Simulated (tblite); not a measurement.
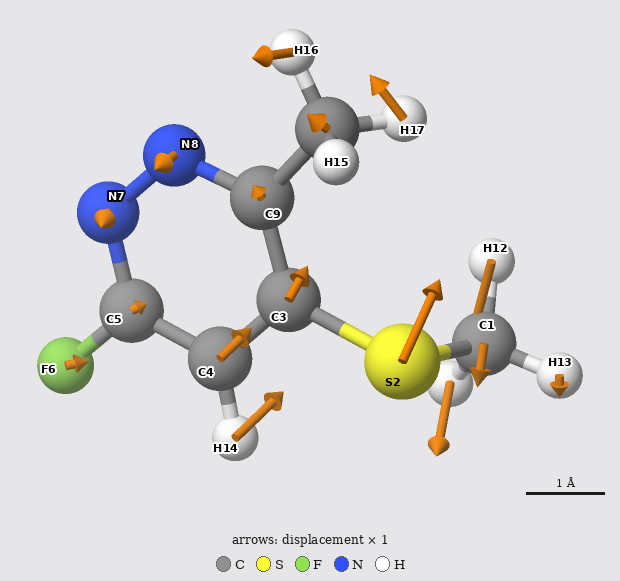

This is a relaxation of C₆H₇FN₂S. The starting structure is drawn; orange arrows show the displacements, at their true length. The two geometries are superimposed by the best rigid fit.

The picture is a ball-and-stick view, seen at a tilt.

Computed with GFN2-xTB geometry optimisation, gas phase (tblite 0.8.0). 

Describe the change and its energy.

After 132 geometry steps the energy has fallen by 0.483 eV. The atom that moves furthest after the best rigid fit is an H atom (1.71 Å). By element the largest moves are H 1.71 Å, S 1.29 Å, C 0.66 Å, N 0.51 Å, F 0.32 Å. Among the contacts that change: N–N 1.369 → 1.303 Å, C–N 1.356 → 1.312 Å, C–S 1.781 → 1.749 Å, C–N 1.336 → 1.308 Å. Bond angles that change, for instance: S–C–C 117.8° → 124.8°, S–C–C 123.8° → 118.3°, C–S–C 98.6° → 103.4°. Groups turn about C–S by about 85°. Cost: 0.8 s on 1 thread of Arm Neoverse V2 (shared host).
